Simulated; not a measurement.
# The band structure of HfSeS

A single layer of HfSeS with a hexagonal cell, 3.0 Å from its lowest to its highest nuclei; a = 3.681 Å in the plane. The bands below were taken from a PBE calculation by the program (a plane-wave cutoff of 420 eV and 6 × 6 × 1 k-points). Dots are the computed points. Zero is the top of the valence band.

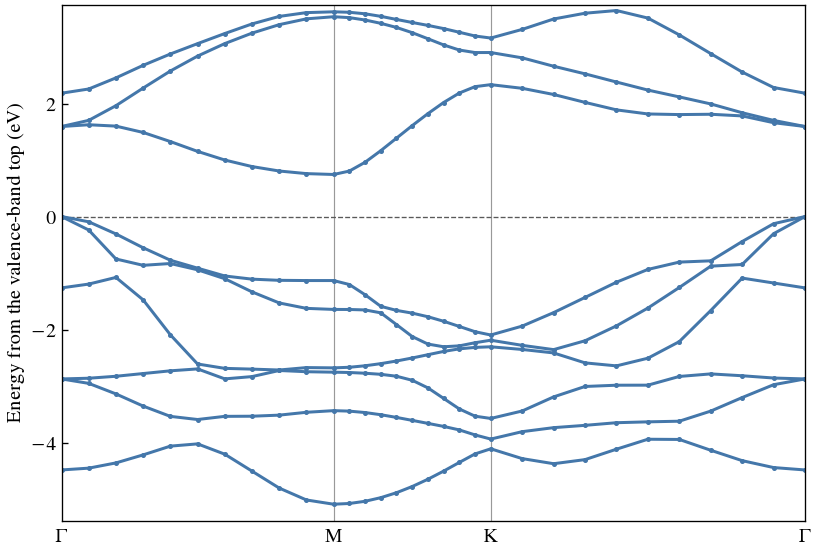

**Where on the path is the highest filled state?** At Γ.

**Where is the bottom of the conduction band?** At M.

**Is the gap on this path direct, and how large is it?** Indirect, 0.74 eV; the smallest vertical gap is 1.59 eV.

Spin–orbit coupling is left out.

Cost of the run (SCF and bands, PBE, HfSeS, 3 atoms, k-mesh 6×6×1, cutoff 420 eV): 2.1 s of wall time on 4 threads of AMD EPYC 9R45 (Zen 5), shared host.
